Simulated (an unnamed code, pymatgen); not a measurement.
**An unknown phase: cell and symmetry from its lines**

A single-phase powder gives the lines below with neutrons of λ = 1.909 Å (absorption by In left out). Its formula is InMoS4. Its calculated density is 4.24 g/cm³.

Simulated with pymatgen: kinematic powder neutron diffraction, constant wavelength, bound coherent scattering lengths of natural elements, Lorentz factor 1/(sin² θ cos θ), nuclear scattering alone; no thermal factor. Listed are the 25 strongest lines between 0° and 70°.

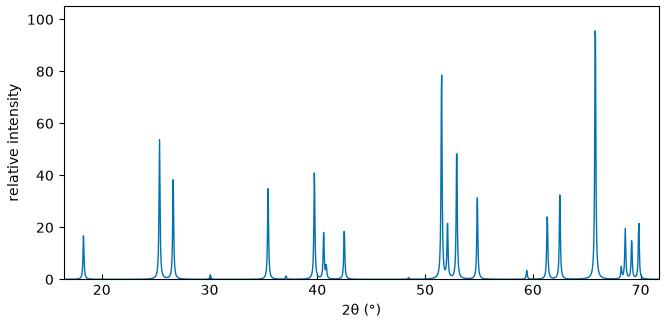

```
2θ (°)   d (Å)      I
18.306  6.0005   16.8
25.360  4.3485   53.7
26.628  4.1449   39.1
30.071  3.6794    1.7
35.432  3.1367   35.0
37.101  3.0003    1.3
39.732  2.8088   41.4
40.593  2.7517   18.0
40.829  2.7365    4.7
42.501  2.6335   19.4
48.472  2.3252    0.7
51.532  2.1958   80.9
52.081  2.1742   21.8
52.938  2.1415   51.4
54.848  2.0724   32.1
59.437  1.9254    3.4
61.318  1.8718   11.7
61.354  1.8708   14.9
62.508  1.8397   33.1
65.731  1.7589    3.4
65.798  1.7573  100.0
68.209  1.7023    4.4
68.576  1.6943   19.3
69.172  1.6815   15.2
69.831  1.6676   21.5
```

Q: What are the crystal system, the lattice parameters and the possible space groups?

The lines index on orthorhombic axes, where 1/d² = h²/a² + k²/b² + l²/c². Least squares over the listed lines gives 1/a² = 0.014552, 1/b² = 0.013221 and 1/c² = 0.073865 Å⁻².

```
2θ (°)  1/d² obs  hkl  1/d² calc
18.306   0.02777  110    0.02777
25.360   0.05289  020    0.05288
26.628   0.05821  200    0.05821
30.071   0.07387  001    0.07387
35.432   0.10164  111    0.10164
37.101   0.11109  220    0.11109
39.732   0.12675  021    0.12675
40.593   0.13207  201    0.13207
40.829   0.13354  130    0.13354
42.501   0.14419  310    0.14419
48.472   0.18496  221    0.18496
51.532   0.20741  131    0.20741
52.081   0.21154  040    0.21154
52.938   0.21805  311    0.21805
54.848   0.23283  400    0.23283
59.437   0.26975  240    0.26975
61.318   0.28541  041    0.28540
61.354   0.28571  420    0.28571
62.508   0.29546  002    0.29546
65.731   0.32323  112    0.32323
65.798   0.32382  331    0.32382
68.209   0.34508  150    0.34508
68.576   0.34834  022    0.34835
69.172   0.35367  202    0.35367
69.831   0.35958  421    0.35958
```

Cell: a = 8.2897 Å, b = 8.6969 Å, c = 3.6794 Å; volume 265.3 Å³. The axes may be named in another order, which changes the symbols below.

All indices obey h+k=2n, so the lattice is C-centred (C). The space group sets no further condition on zones or rows. Absences alone leave C222, Cmm2, C2mm, Cm2m and Cmmm; intensities must choose among them.

Z = ρV/(1.6605 M) = 4.24 × 265.3/(1.6605 × 339.02) = 2.00, so Z = 2.

Structure used (InMoS4, Cmmm (no. 65)):

| site | atom | x | y | z |
| --- | --- | --- | --- | --- |
| 2b | In | 1/2 | 0 | 0 |
| 2d | Mo | 0 | 0 | 1/2 |
| 4i | S | 1/2 | 0.3186 | 0 |
| 4h | S | 0.7120 | 0 | 1/2 |

A made-up structure: cell and coordinates come from a PBE relaxation of a made-up starting structure.

Run times and hardware (InMoS4), all on 4 threads of Intel Xeon Platinum 8488C (Sapphire Rapids), shared host:

| program | run | level | atoms | k-mesh | cutoff | wall time |
| --- | --- | --- | --- | --- | --- | --- |
| pymatgen | neutron powder pattern | – | – | – | – | 1.2 s |
| unnamed code | cell relaxation | PBE | 6 | 5×5×8 | 420 eV | 20 s |

[Logs are printed without paths, hosts, clocks, repeated set-up lines and the standing remarks that a program may print on its own settings, such as how far it seeks lower states.]

[A formula made up here can match a known compound.]
